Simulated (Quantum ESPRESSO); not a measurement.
# Bands of BiTeI along high-symmetry lines

A single layer of BiTeI with a hexagonal cell, 3.8 Å from its lowest to its highest nuclei, a = 4.427 Å in the plane. The plot shows bands taken from a PBE calculation by Quantum ESPRESSO (a plane-wave cutoff of 1197 eV). Dots are the computed points. Zero is the top of the valence band.

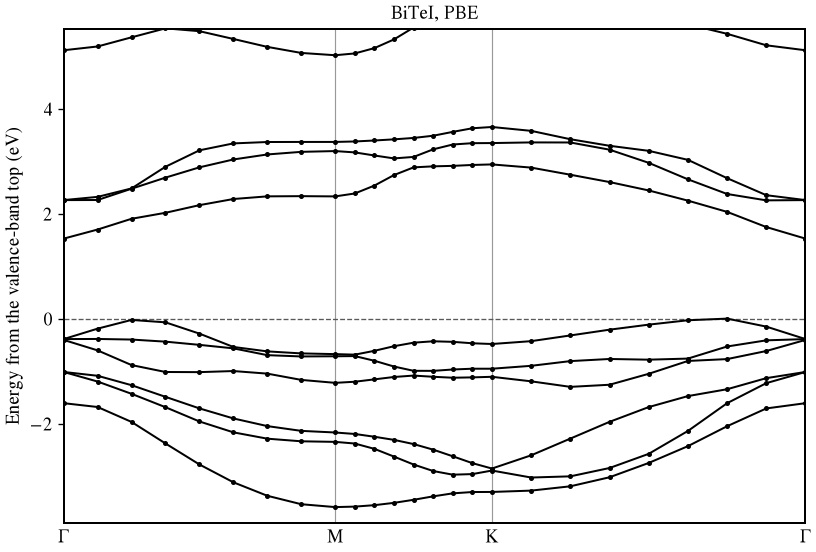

## Questions

1. Where on the path does the valence band peak?
2. Where is the bottom of the conduction band?
3. Is the gap on this path direct, and how large is it?

## Answers

1. Between Γ and K (about 25 % of the way from Γ).
2. At Γ.
3. Indirect, 1.52 eV; the smallest vertical gap is 1.89 eV.

Gaps from PBE tend to fall short of measured ones, often by a third or more. Spin–orbit coupling is left out.

Measured cost of this study's runs, whether or not they are used above (Quantum ESPRESSO's pw.x, PBE, BiTeI, 3 atoms, cutoff 88 Ry), all on 4 MPI ranks of Arm Neoverse V1, shared host:

| run | k-mesh | wall time |
| --- | --- | --- |
| SCF | 9×9×1 | 78 s |
| bands at fixed density | – | 36 s |

Each time is that of one step. Some steps read the files of earlier runs, which need not all be listed here.

[This study's Quantum ESPRESSO runs used version 7.5.]
